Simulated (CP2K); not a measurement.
# Short-range order in 80SiO₂–20Na₂O (mol %) glass

An 80SiO₂–20Na₂O (mol %) glass at 2.50 g/cm³. The cell comes from a melt at 4000 K, run with the pair potential of Pedone and co-workers (2006) and cooled to 300 K at 60 K/ps. After that cell and atoms were relaxed with PBE in CP2K, which took the density from 2.38 to 2.50 g/cm³. g(r) compares the number of pairs at each distance with that of a uniform spread of atoms, here smoothed by 0.09 Å.

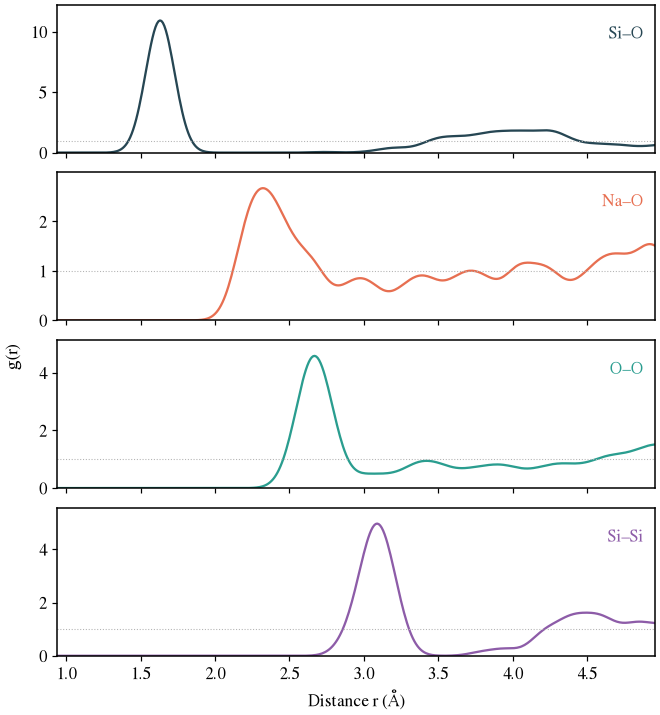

The Si–O bonds average 1.64 Å, with a spread of 0.04 Å, and no Si–O pair lies between 1.75 and 2.74 Å, so neighbours can be counted without a choice of cutoff: every Si atom has four. The first O–O peak is at 2.67 Å, 1.63 times the bond length; in a regular tetrahedron the edge is 1.63 times the distance from the centre to a corner. g(r) of Na–O peaks at 2.3 Å. The first shell has no sharp end: counted to 2.8 Å, a Na atom has 4.2 O neighbours on average, and 0.1 Å less or more makes that 4.0 or 4.4. The curves end at 5.0 Å, half the width of the periodic box.

Unless a measurement is named, the values are calculated.

Run time: 23 min on 8 MPI ranks of Intel Xeon 6975P-C (Granite Rapids), shared host (CP2K, relaxation, PBE, Na2Si4O9, 75 atoms, k-mesh 1×1×1, basis DZVP-MOLOPT-SR-GTH).
